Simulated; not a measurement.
Geometry relaxation, with input and output: AcO (part 1 of 2)

AcO (P4/nmm, 4 atoms in the cell), computed with DFT PBEsol, scalar-relativistic, plane waves, PAW, no spin polarisation.

The structure was built on a prototype by a generator; it need not be a known phase. It belongs to a series of runs on one base structure; here: volume × 1.020.

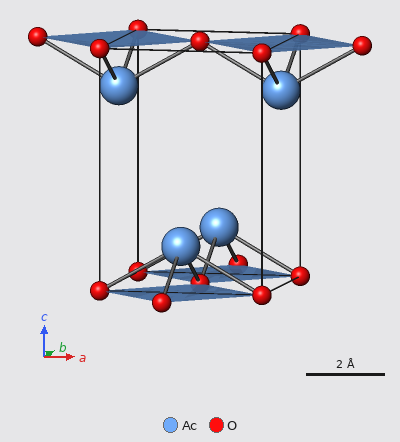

Fig. 1: The structure as given in the input (polyhedral view of the cell of the calculation, seen slightly off an axis; polyhedra are completed across the faces of the cell).

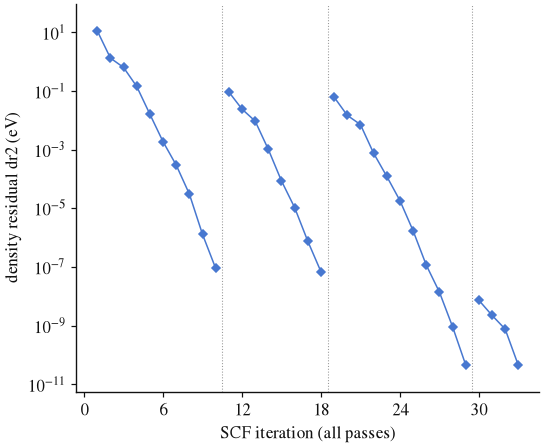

Fig. 2: Convergence of the self-consistent field: density residual dr2 against the SCF iteration. The dotted lines part the SCF passes of the relaxation: geometry steps, rejected trials and re-solves on a re-selected basis. The passes take 10, 8, 11 and 4 iterations.

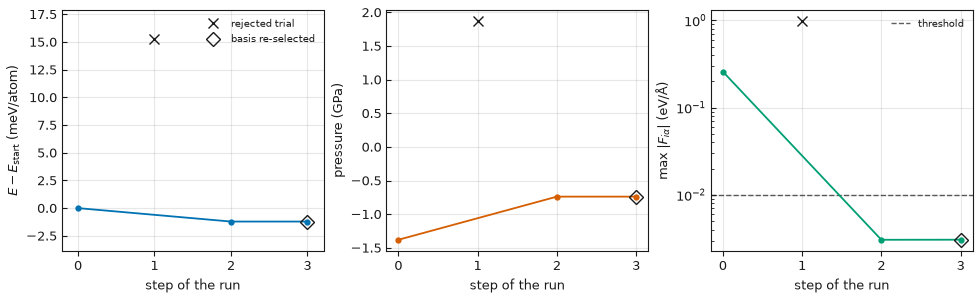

Fig. 3: Progress of the relaxation, step by step (the first geometry is step 0 here and step 1 in the log).

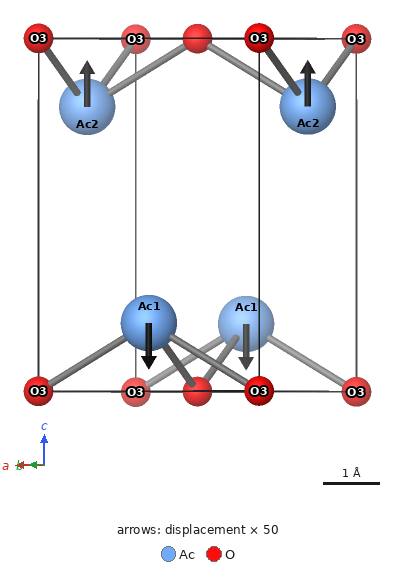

Fig. 4: The starting structure with the displacements (without the part carried along by the change of the cell) as black arrows, magnified 50 times (ball-and-stick view of the cell of the calculation, seen at an oblique angle). The largest moves relative to the cell, 0.017 Å, are those of Ac1 and Ac2. O stays in place. The drawn cell changes at constant volume: a = b 4.315 → 4.309 Å (−0.1 %), c 6.314 → 6.330 Å (+0.2 %). Among the contacts that change: Ac1–O3 2.477 → 2.468 Å. The space group stays P4/nmm (No. 129). The energy falls by 1.2 meV per atom in 2 geometry steps. Largest force component: 0.26 eV/Å at the start, 0.0031 eV/Å at the end. The pressure goes from −1.38 to −0.74 GPa. The line search rejected the trial step at point 1 (counted from 0) and went back. A last SCF at the same geometry on a re-selected plane-wave basis shifts the energy by next to nothing (0.0 meV per atom). (Atoms are counted from 1 in the order of the input.)

These pictures come from the run below.

## Input
```yaml
crystal:
  lattice:
    - [4.3145196505, 0.0, 0.0]
    - [0.0, 4.3145196505, 0.0]
    - [0.0, 0.0, 6.3144007099]
  atoms:
    - { symbol: Ac, position: [0.5, 0.0, 0.1928706869] }
    - { symbol: Ac, position: [0.0, 0.5, 0.8071293131] }
    - { symbol: O, position: [0.0, 0.0, 0.0] }
    - { symbol: O, position: [0.5, 0.5, 0.0] }
basis:
  ecutwfc: 600
  ecutrho_ratio: 5
kpoints:
  mp_grid: { grid: [8, 8, 6] }
hamiltonian:
  xc: pbesol
scf:
  occupations: { method: gaussian, width: 0.05 }
output:
  forces: true
  stress: true
  eigenvalues: true
relax:
  f_tol: 0.01
  max_steps: 40
  cell: { stress_tol: 0.1, fix: [volume] }
```

Launched with:
```bash
dft run input.yaml --threads 4 --pin off --max-ram 4096MiB --backend cpu --events-out ev --progress --plain --runs-dir out
```

## What the program printed
```
Engine: dft, x86_64-unknown-linux-gnu
Pseudopotentials: kind: paw
Pseudopotential: Ac, paw, valence charge 21, recommended cutoff 590 eV (normal), Ac.paw
Pseudopotential: O, paw, valence charge 6, recommended cutoff 420 eV (normal), O.paw
Functional definition: PBEsol
  exchange = pbesol_x
  correlation = pbesol_c
Crystal: 4 atoms, lattice volume = 117.543 Å³
Basis set: ecut = 600 eV, 3921 PW (Γ), exchange–correlation on 80×80×120 points (8 copies of the dense FFT grid, shifted against one another)
Bands: 33, of which v1, the nominal top of the filled ones, is band 27 counted from 1 (26 counted from 0)
Symmetry: 16 space group operations
Space group: P4/nmm (ITA 129), of the structure as read, at distance tolerance 4.9e-5 Å
k-points: 60 of 384
Non-local potential: Ac, projectors of the file, l = 0: 3, l = 1: 3, l = 2: 3, l = 3: 3
Non-local potential: O, projectors of the file, l = 0: 2, l = 1: 2, l = 2: 1
PAW form: soft (Blöchl's): semilocal exchange-correlation on the pseudo side does not see the compensation charge
PAW frozen core: Ac, regenerated for the run's functional, and the local potential with it (the file was generated under x = pbe(κ = 0.804, μ = 0.2195149727645171), c = pbe(β = 0.06672455060314922))
PAW frozen core: O, regenerated for the run's functional, and the local potential with it (the file was generated under x = pbe(κ = 0.804, μ = 0.2195149727645171), c = pbe(β = 0.06672455060314922))
PAW one-centre angular grid: Ac, 590 points (default); XC on 64 Gauss nodes
PAW one-centre angular grid: O, 110 points (default); XC on 64 Gauss nodes
Initial density: superposition of atomic densities (chi_scale 0.1, normalization cell, long waves kept (reshape's long-wave potential 0.17 eV rms))
Initial wavefunctions: pseudopotential atomic-orbital guess
Functional: x = pbesol(κ = 0.804, μ = 0.12345679012345678), c = pbesol(β = 0.046)
SCF iter   1: F=—  HF=-32846.788577 eV  |F-HF|=—  |Δ(HF+E_count)|=         —  Δρ=9.17e-2  dr2=1.12e1  ethr=3.10e-3  ⟨swp⟩=13.3  Hψ=12023  notcnv=0  defer=5
preconditioner: auto → Kerker (q_TF=auto, 2.397 Å⁻¹)  [metal: Δε(μ)=0.026 eV  Ē_g=10.851 eV  σ=0.050 eV  W_gap=0.28  n_scr=28 (ndim 8)  ℏωp=17.6 eV  f_vac=0.000  D(μ)=3.22/eV (n_scr^D=20)]
SCF iter   2: F=—  HF=-32844.870364 eV  |F-HF|=—  |Δ(HF+E_count)|=    1.92e0  Δρ=2.90e-2  dr2=1.32e0  ethr=3.10e-3  ⟨swp⟩=4.4  Hψ=4760  notcnv=0  defer=88
SCF iter   3: F=—  HF=-32844.670650 eV  |F-HF|=—  |Δ(HF+E_count)|=   2.00e-1  Δρ=1.47e-2  dr2=6.29e-1  ethr=2.45e-3  ⟨swp⟩=2.1  Hψ=3025  notcnv=0  defer=88
SCF iter   4: F=—  HF=-32844.516872 eV  |F-HF|=—  |Δ(HF+E_count)|=   1.54e-1  Δρ=5.79e-3  dr2=1.42e-1  ethr=1.16e-3  ⟨swp⟩=4.7  Hψ=3488  notcnv=0  defer=88
SCF iter   5: F=—  HF=-32844.484719 eV  |F-HF|=—  |Δ(HF+E_count)|=   3.22e-2  Δρ=1.78e-3  dr2=1.61e-2  ethr=2.62e-4  ⟨swp⟩=3.9  Hψ=3261  notcnv=0  defer=88
SCF iter   6: F=—  HF=-32844.481586 eV  |F-HF|=—  |Δ(HF+E_count)|=   3.13e-3  Δρ=6.45e-4  dr2=1.86e-3  ethr=2.98e-5  ⟨swp⟩=2.4  Hψ=2939  notcnv=0  defer=87
SCF iter   7: F=—  HF=-32844.481112 eV  |F-HF|=—  |Δ(HF+E_count)|=   4.75e-4  Δρ=3.00e-4  dr2=2.97e-4  ethr=3.44e-6  ⟨swp⟩=2.1  Hψ=2743  notcnv=0  defer=87
SCF iter   8: F=—  HF=-32844.481048 eV  |F-HF|=—  |Δ(HF+E_count)|=   6.41e-5  Δρ=1.09e-4  dr2=3.06e-5  ethr=5.50e-7  ⟨swp⟩=2.2  Hψ=2604  notcnv=0  defer=87
SCF iter   9: F=—  HF=-32844.481133 eV  |F-HF|=—  |Δ(HF+E_count)|=   8.57e-5  Δρ=2.93e-5  dr2=1.29e-6  ethr=5.66e-8  ⟨swp⟩=2.2  Hψ=2730  notcnv=0  defer=87
SCF iter  10: F=-32844.481134 eV  HF=-32844.481134 eV  |F-HF|=2.11e-8  |Δ(HF+E_count)|=   4.02e-7  Δρ=7.79e-6  dr2=8.99e-8  ethr=1.85e-10  ⟨swp⟩=15.1  Hψ=14328  notcnv=0
SCF 1 converged in 10 iterations: F = -32844.481134 eV  dr2 = 8.99e-8
  greatest PAW one-centre occupation: 0.994 electrons in one spin orbital (limit 2), on the Ac atom at site 1 (counted from 0), in its partial waves of l = 2
relax step   1: F+E_penalty+E_count = -32844.48113371 eV  Δ(F+E_penalty+E_count) = +0.000e0 eV  max|allowed force component| = 2.597e-1 eV/Å  Δτ_max = 0.0000 Å  P = -1.380 GPa  Ω = 117.543 Å³  fix = [volume]  reactions: volume -1.380 GPa  (10 SCF iters, dr2 threshold 1.00e-7 eV, accepted)
Initial density: handed on by an earlier stage of this run
Initial wavefunctions: those handed on with the density
iter 1 solved again at ethr=1.56e-4 eV; its pass at ethr=3.10e-3 eV (dr2=8.40e-2 eV) is discarded
SCF iter   1: F=—  HF=-32844.442599 eV  |F-HF|=—  |Δ(HF+E_count)|=         —  Δρ=8.87e-3  dr2=9.22e-2  ethr=1.56e-4  ⟨swp⟩=2.2  Hψ=13564  notcnv=0
preconditioner: auto → Kerker (q_TF=auto, 2.397 Å⁻¹)  [metal: Δε(μ)=0.014 eV  Ē_g=11.630 eV  σ=0.050 eV  W_gap=0.16  n_scr=28 (ndim 8)  ℏωp=17.5 eV  f_vac=0.000  D(μ)=2.82/eV (n_scr^D=20)]
SCF iter   2: F=—  HF=-32844.427627 eV  |F-HF|=—  |Δ(HF+E_count)|=   1.50e-2  Δρ=4.14e-3  dr2=2.40e-2  ethr=1.56e-4  ⟨swp⟩=2.1  Hψ=2763  notcnv=0
SCF iter   3: F=—  HF=-32844.422592 eV  |F-HF|=—  |Δ(HF+E_count)|=   5.03e-3  Δρ=1.85e-3  dr2=9.37e-3  ethr=4.45e-5  ⟨swp⟩=2.3  Hψ=2744  notcnv=0
SCF iter   4: F=—  HF=-32844.420366 eV  |F-HF|=—  |Δ(HF+E_count)|=   2.23e-3  Δρ=6.36e-4  dr2=1.02e-3  ethr=1.73e-5  ⟨swp⟩=2.0  Hψ=2716  notcnv=0
SCF iter   5: F=—  HF=-32844.420062 eV  |F-HF|=—  |Δ(HF+E_count)|=   3.04e-4  Δρ=2.05e-4  dr2=8.57e-5  ethr=1.89e-6  ⟨swp⟩=2.4  Hψ=2964  notcnv=0  defer=1
SCF iter   6: F=—  HF=-32844.420152 eV  |F-HF|=—  |Δ(HF+E_count)|=   8.99e-5  Δρ=6.78e-5  dr2=1.06e-5  ethr=1.59e-7  ⟨swp⟩=2.0  Hψ=2669  notcnv=0  defer=1
SCF iter   7: F=—  HF=-32844.420152 eV  |F-HF|=—  |Δ(HF+E_count)|=   2.16e-7  Δρ=1.99e-5  dr2=7.57e-7  ethr=1.96e-8  ⟨swp⟩=2.1  Hψ=2711  notcnv=0  defer=1
SCF iter   8: F=-32844.420152 eV  HF=-32844.420152 eV  |F-HF|=4.04e-9  |Δ(HF+E_count)|=   1.55e-7  Δρ=6.78e-6  dr2=6.90e-8  ethr=7.41e-10  ⟨swp⟩=11.0  Hψ=10252  notcnv=0
SCF 2 converged in 8 iterations: F = -32844.420152 eV  dr2 = 6.90e-8
relax step   2: F+E_penalty+E_count = -32844.42015207 eV  Δ(F+E_penalty+E_count) = +6.098e-2 eV  max|allowed force component| = 9.865e-1 eV/Å  Δτ_max = 0.0823 Å  P = +1.871 GPa  Ω = 117.543 Å³  energy of the carried Pulay correction = +2.054e-18 eV  fix = [volume]  (8 SCF iters, dr2 threshold 4.00e-7 eV, rejected (line search))
iter 1 solved again at ethr=1.20e-4 eV; its pass at ethr=3.10e-3 eV (dr2=6.46e-2 eV) is discarded
```

The PBEsol fixed-volume relaxation behind this (4 atoms in its input) took 27 s of wall time on 4 threads of Intel Xeon Platinum 8488C (Sapphire Rapids), with a peak memory of 0.95 GiB. The host was shared, so the time is rough. The program was a development build.
